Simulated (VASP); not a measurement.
**A vacancy on the Al site in Al**

How easily does a vacancy on the Al site form in Al? The host is relaxed first, then a supercell is run with and without the defect.

Program: VASP 6.6.1. Level of theory: PBEsol; plane waves and PAW (Al). Results are calculated unless marked as measured.

## (1) The host crystal

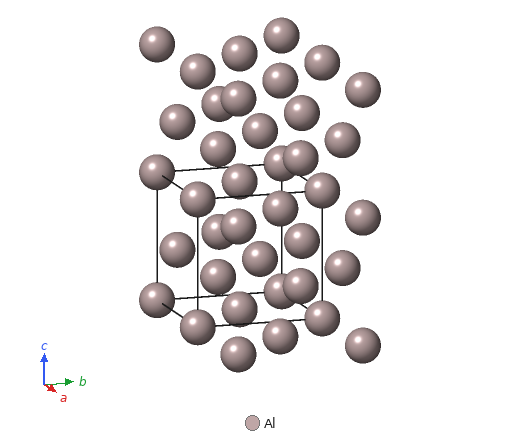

Start, viewed slightly off an axis; aluminium light grey. 2×1×2 cells are drawn. This picture shows the conventional cell, with its axes. Some periodic images of atoms are drawn too.

## (2) Relaxing the host crystal

The later steps need the crystal at this functional's own lattice; a raised cutoff keeps the stress reliable while the cell changes.

Input file INCAR:

```
SYSTEM = Al
PREC = Accurate
ENCUT = 350
EDIFF = 1E-06
NELM = 120
ISMEAR = 1
SIGMA = 0.15
LREAL = .FALSE.
ALGO = Normal
GGA = PS
NBANDS = 7
LORBIT = 11
LWAVE = .FALSE.
LCHARG = .FALSE.
KPAR = 8
IBRION = 2
NSW = 40
ISIF = 3
EDIFFG = -0.02
POTIM = 0.4
```

Input file POSCAR:

```
Al
1.0
    0.0000000000      2.0250000000      2.0250000000
    2.0250000000      0.0000000000      2.0250000000
    2.0250000000      2.0250000000      0.0000000000
Al
1
Direct
    0.0000000000      0.0000000000      0.0000000000
```

Input file KPOINTS:

```
Automatic mesh
0
Gamma
14 14 14
0 0 0
```

Potentials, in the order of the species: Al (PBE family, release 64).

On the command line:

```console
$ mpirun -np 8 vasp_std
```

Planned after this: the perfect supercell; relaxing the defect; putting the energies together.

What does the calculation give for the formation energy at charge 0?

A vacancy on the Al site costs 0.78 eV, with every exchanged atom at the energy of its element. The 12 first neighbours (Al) lie 2.84 Å from the site in the perfect crystal and 2.78 Å on average after the relaxation (-1.9 %). With metallic smearing the value can move by tenths of an eV with the k mesh. The supercell of 64 atoms is small, so interactions between images remain.

| Item | Value |
| --- | --- |
| formation energy at charge 0 | 0.780 eV |

Measured cost of this study's runs, whether or not they are used above (VASP, PBEsol, Al), all on 8 MPI ranks of Intel Xeon Platinum 8488C (Sapphire Rapids), shared host:

| run | atoms | k-mesh | cutoff | wall time |
| --- | --- | --- | --- | --- |
| cell relaxation | 1 | 14×14×14 | 350 eV | 2.4 s |
| SCF | 64 | 4×4×4 | 300 eV | 41 s |
| relaxation of atoms | 63 | 4×4×4 | 300 eV | 94 s |

[Lines on the potential files, build, host, timing and source positions are cut from VASP's logs without a mark.]

[Logs are printed without paths, hosts, clocks, repeated set-up lines and the standing remarks that a program may print on its own settings, such as how far it seeks lower states.]

[Hosts, paths, dates, database ids (printed as entryN), source tags and the programs' standing remarks are cut or masked in the printed files.]

[Runs that stopped without an error message from VASP are left out.]

[In band tables of VASP the shares of atoms and orbitals are scaled to a sum of 1 inside the atoms' spheres.]
